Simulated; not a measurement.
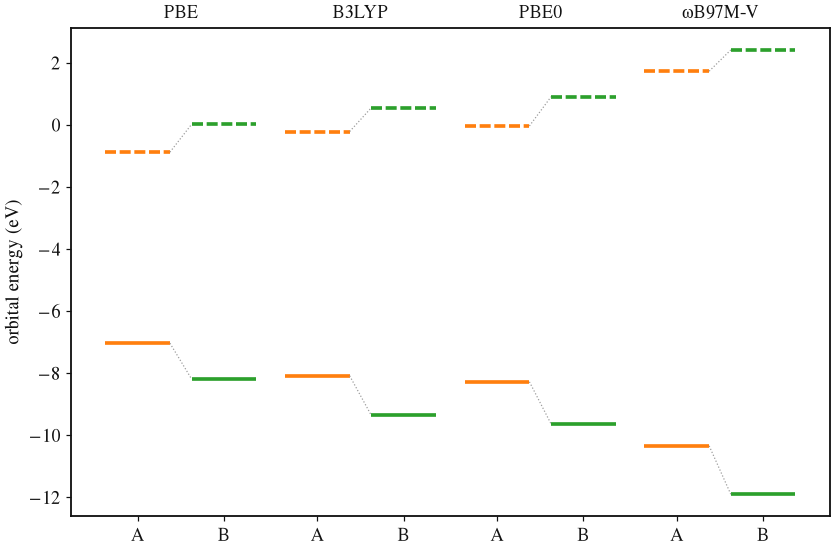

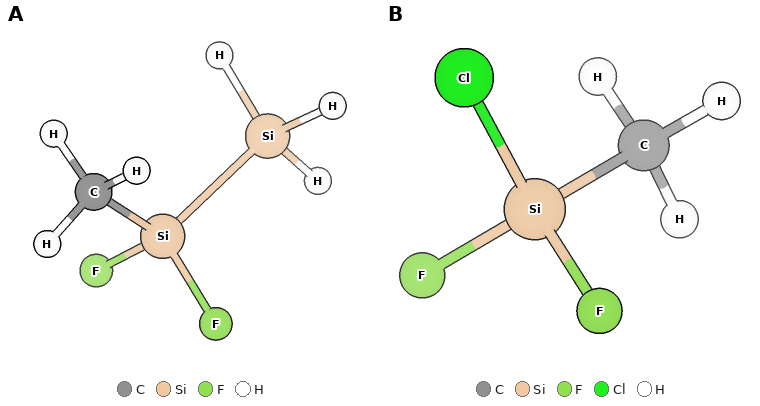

One change: A, CH₆F₂Si₂ (SMILES C[Si](F)(F)[SiH3]), becomes B, CH₃ClF₂Si (SMILES C[Si](F)(F)Cl). SiH₃ on Si is replaced by Cl. HOMO (solid) and LUMO (dashed) computed in def2-TZVPP at PBE0-D4/def2-TZVP geometries, both minima by their frequencies, gas phase. Empty levels above zero depend strongly on the basis.

**What does the change do to HOMO and LUMO?**

PBE: the HOMO falls by 1.15 eV, the LUMO rises by 0.89 eV, and the separation goes from 6.16 to 8.20 eV. B3LYP: the HOMO falls by 1.27 eV, the LUMO rises by 0.76 eV, and the separation goes from 7.87 to 9.91 eV. PBE0: the HOMO falls by 1.35 eV, the LUMO rises by 0.94 eV, and the separation goes from 8.24 to 10.54 eV. ωB97M-V: the HOMO falls by 1.56 eV, the LUMO rises by 0.68 eV, and the separation goes from 12.07 to 14.31 eV.

**Do the functionals agree on the effect?**

They agree on the direction for both levels; the HOMO shift lies between −1.56 and −1.15 eV and the LUMO shift between 0.68 and 0.94 eV, while the separations themselves differ by up to 6.1 eV between functionals.
